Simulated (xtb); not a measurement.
# CH5OSSi (SMILES CS(=O)[SiH2]) at GFN1-xTB

What is the energy change on altering one bond length of CH5OSSi at GFN1-xTB? 

The calculation is run with xtb 6.7.1.

17 further runs of the same task are left out: 17 set aside as unsound or not needed.

### Step 1. The system as given

The species is CH5OSSi (9 atoms), meant as a doublet with charge 0. SMILES: `CS(=O)[SiH2]`. The shape is that of a GFN2-xTB optimisation.

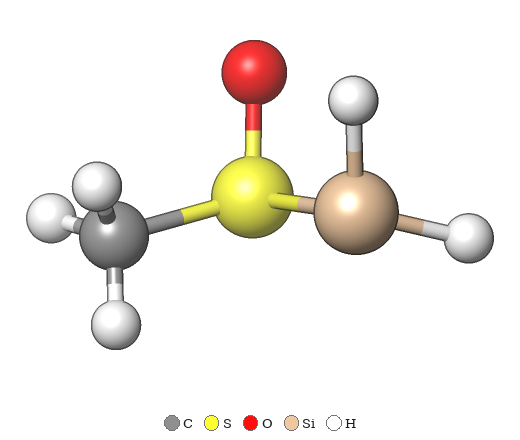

The structure, seen from a chosen angle (carbon grey, sulfur yellow, oxygen red, silicon light orange, hydrogen white).

### Step 2. Energy and gradient at GFN1-xTB

.CHRG reads:

```
0
```

.UHF reads:

```
1
```

coord reads:

```
$coord angs
    -0.5500400     1.3634900     0.0273200  C
     0.6627300     0.2043400    -0.7423900  S
     1.8333100     0.1659800     0.1668800  O
    -0.2352100    -1.7492200    -0.0643600  Si
    -0.6809200     1.1145800     1.0747500  H
    -0.1507500     2.3691000    -0.0659000  H
    -1.4826800     1.2726100    -0.5175900  H
     0.1883100    -2.7023300    -1.0874500  H
     0.4152600    -2.0385400     1.2087500  H
$end
```

Command:

```bash
xtb --gfn 1 --grad -- coord | tee run.log
```

The log of the run, cut to the lines that bear on the results:

```text
* xtb version 6.7.1
[...]
          :  # basis functions                  38          :
[...]
          :  # electrons                        25          :
[...]
          :  Hamiltonian                  GFN1-xTB          :
[...]
          :  net charge                          0          :
          :  unpaired electrons                  1          :
[...]
   *** convergence criteria satisfied after 11 iterations ***
[...]
         ::                     SUMMARY                     ::
         :::::::::::::::::::::::::::::::::::::::::::::::::::::
         :: total energy             -14.939256154579 Eh    ::
         :: gradient norm              0.050457781525 Eh/a0 ::
         :: HOMO-LUMO gap              2.836714229867 eV    ::
         ::.................................................::
         :: SCC energy               -15.035979131555 Eh    ::
         :: -> electrostatic           0.051515170133 Eh    ::
         :: repulsion energy           0.100016986589 Eh    ::
         :: dispersion energy         -0.003294009613 Eh    ::
         :: halogen bond corr.         0.000000000000 Eh    ::
         :: add. restraining           0.000000000000 Eh    ::
         :: total charge              -0.000000000000 e     ::
         :::::::::::::::::::::::::::::::::::::::::::::::::::::
[...]
        13        1.0000           -0.3440769              -9.3628 (HOMO)
        14                         -0.2398296              -6.5261 (LUMO)
[...]
     #   Z sym  total        # sym  WBO       # sym  WBO       # sym  WBO
 ---------------------------------------------------------------------------
     1   6 C    3.987 --     7 H    0.984     6 H    0.984     5 H    0.983
                             2 S    0.885
     2  16 S    3.512 --     3 O    1.632     4 Si   0.922     1 C    0.885
     3   8 O    1.952 --     2 S    1.632     4 Si   0.198
     4  14 Si   3.085 --     8 H    0.941     9 H    0.939     2 S    0.922
                             3 O    0.198
     5   1 H    1.005 --     1 C    0.983
     6   1 H    1.008 --     1 C    0.984
     7   1 H    1.010 --     1 C    0.984
     8   1 H    1.008 --     4 Si   0.941
     9   1 H    1.009 --     4 Si   0.939
 ---------------------------------------------------------------------------
[...]
          | TOTAL ENERGY              -14.939256154579 Eh   |
          | GRADIENT NORM               0.050457781525 Eh/α |
          | HOMO-LUMO GAP               2.836714229867 eV   |
           -------------------------------------------------
[...]
```

Standard error:

```text
normal termination of xtb
```

Wall time 0.029 s (1 thread of Intel Xeon 6975P-C (Granite Rapids), shared host).

### Step 3. The distorted shape, same level

detailed.inp reads:

```
$chrg 0
$spin 1
$end
```

coord reads:

```
$coord angs
    -0.7496910     0.8606710     0.0739310  C
     0.4630790    -0.2984790    -0.6957790  S
     1.6336590    -0.3368390     0.2134910  O
    -0.4348610    -2.2520390    -0.0177490  Si
    -0.8805710     0.6117610     1.1213610  H
    -0.1507500     2.3691000    -0.0659000  H
    -1.6823310     0.7697910    -0.4709790  H
    -0.0113410    -3.2051490    -1.0408390  H
     0.2156090    -2.5413590     1.2553610  H
$end
```

Command:

```bash
xtb coord --input detailed.inp --json --grad --gfn 1 | tee coord.out
```

The log of the run, cut to the lines that bear on the results:

```text
* xtb version 6.7.1
[...]
          :  # basis functions                  38          :
[...]
          :  # electrons                        25          :
[...]
          :  Hamiltonian                  GFN1-xTB          :
[...]
          :  net charge                          0          :
          :  unpaired electrons                  1          :
[...]
   *** convergence criteria satisfied after 11 iterations ***
[...]
         ::                     SUMMARY                     ::
         :::::::::::::::::::::::::::::::::::::::::::::::::::::
         :: total energy             -14.864232497422 Eh    ::
         :: gradient norm              0.127376378681 Eh/a0 ::
         :: HOMO-LUMO gap              2.324417850314 eV    ::
         ::.................................................::
         :: SCC energy               -14.943744389675 Eh    ::
         :: -> electrostatic           0.051149909590 Eh    ::
         :: repulsion energy           0.083101326546 Eh    ::
         :: dispersion energy         -0.003589434293 Eh    ::
         :: halogen bond corr.         0.000000000000 Eh    ::
         :: add. restraining           0.000000000000 Eh    ::
         :: total charge              -0.000000000000 e     ::
         :::::::::::::::::::::::::::::::::::::::::::::::::::::
[...]
        13        1.0000           -0.3451354              -9.3916 (HOMO)
        14                         -0.2597146              -7.0672 (LUMO)
[...]
          | TOTAL ENERGY              -14.864232497422 Eh   |
          | GRADIENT NORM               0.127376378681 Eh/α |
          | HOMO-LUMO GAP               2.324417850314 eV   |
           -------------------------------------------------
[...]
```

Standard error:

```text
normal termination of xtb
```

Run time: 0.029 s. Hardware: 1 thread of Intel Xeon 6975P-C (Granite Rapids), shared host.

### Step 4. Results

At GFN1-xTB:

```
                                                         quantity         value
                                        first shape: total energy  -14.93926 Eh
                                       first shape: dipole moment        4.42 D
                         first shape: HOMO energy (partly filled)      -9.36 eV
                                         first shape: LUMO energy      -6.53 eV
                                   first shape: dispersion energy  -8.65 kJ/mol
                            first shape: largest force on an atom    1.776 eV/Å
                                    distorted shape: total energy  -14.86423 Eh
                                   distorted shape: dipole moment        4.49 D
                     distorted shape: HOMO energy (partly filled)      -9.39 eV
                                     distorted shape: LUMO energy      -7.07 eV
                               distorted shape: dispersion energy  -9.42 kJ/mol
                        distorted shape: largest force on an atom    4.742 eV/Å
energy change with the C1–H6 bond stretched from 1.086 to 1.629 Å      2.041 eV
```

With the C1–H6 bond stretched from 1.086 to 1.629 Å the energy rises by 2.04 eV (197 kJ/mol). The first shape isn't relaxed at this level, so the change isn't measured from a minimum. The largest force (first shape) is 1.78 eV/Å: the shape isn't a stationary point for this species at this level.
